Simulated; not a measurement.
# Si on the Zr(0001) surface

Si atoms on one face of a Zr(0001) slab of four planes, one for every nine atoms of the outermost plane. The atoms were relaxed with PBE. Deeper planes are drawn paler.

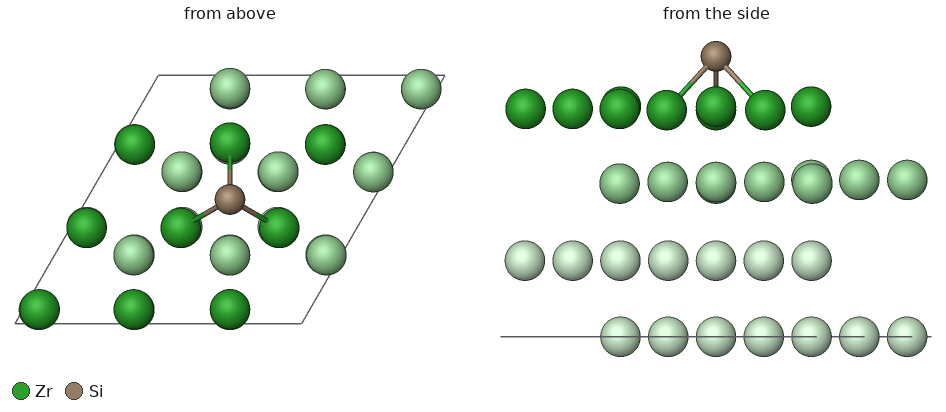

Each Si sits in a hollow between three atoms, 1.77 Å above the outermost plane of Zr, with Si–Zr distances of 2.65 Å. No atom of the second plane lies below it, which makes it the fcc hollow. Whether another site would be lower in energy isn't told by this run.

The run (relaxation of atoms, PBE, Zr36Si, 37 atoms, k-mesh 4×4×1, cutoff 420 eV) took 17 min on 4 threads of Arm Neoverse V1, shared host.
